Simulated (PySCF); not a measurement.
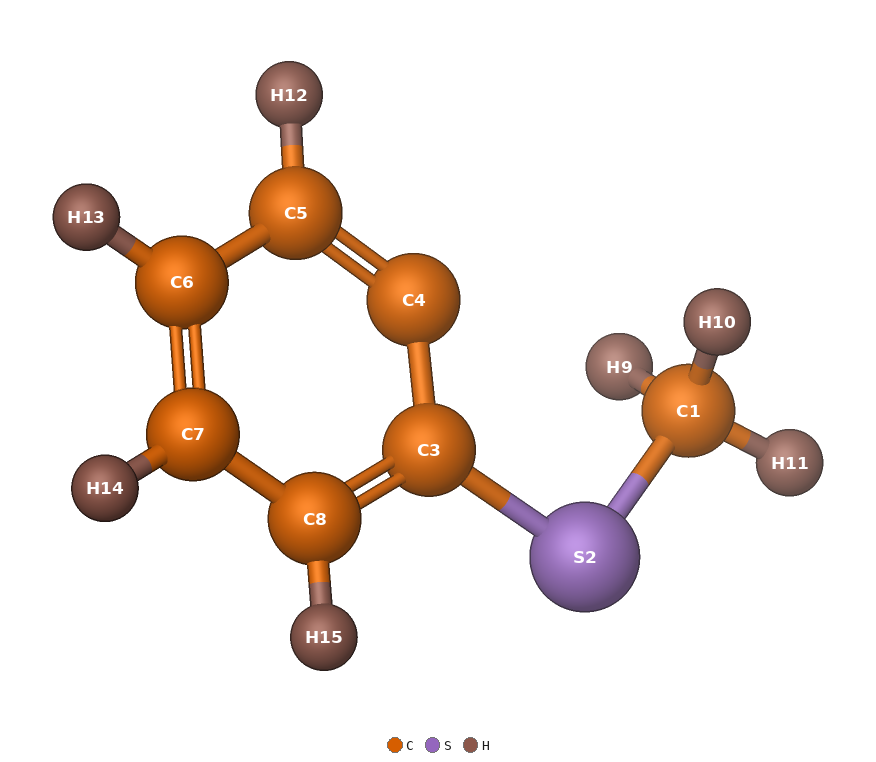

The species is neutral and a spin doublet. Computed geometry: GFN2-xTB optimisation. No frequency run is at hand to confirm it as a minimum. Level of theory: UKS B3LYP, pcH-1 on C H S, non-relativistic (PySCF 2.14.0). Fermi-contact and spin-dipolar terms alone, no spin-orbit part.

### Which nucleus has the largest dipolar (anisotropic) hyperfine coupling?

13C at C4: principal values −78.6, −61.5, 140.2 MHz.

List the isotropic and dipolar parts for the nuclei with the largest dipolar parts, one of each equivalent set.

| atom | isotope | a_iso (MHz) | dipolar part (MHz) |
| --- | --- | --- | --- |
| C4 | 13C | 396.6 | −78.6, −61.5, 140.2 |
| C3 | 13C | 0.0 | −13.9, −4.5, 18.4 |
| C5 | 13C | 11.1 | −13.8, −2.1, 15.9 |
| H12 | 1H | 59.9 | −6.9, −5.7, 12.6 |
| C6 | 13C | 47.4 | −6.5, −2.4, 8.9 |
| H9 | 1H | 2.5 | −5.5, −3.4, 8.9 |
| C8 | 13C | 35.2 | −5.6, −1.9, 7.5 |
| S2 | 33S | 4.2 | −4.6, −2.5, 7.1 |

The PySCF run behind this (15 atoms in its input) took 89 s of wall time on one thread of Arm Neoverse V1, with a peak memory of 1 GiB. The host was shared, so the time is rough.
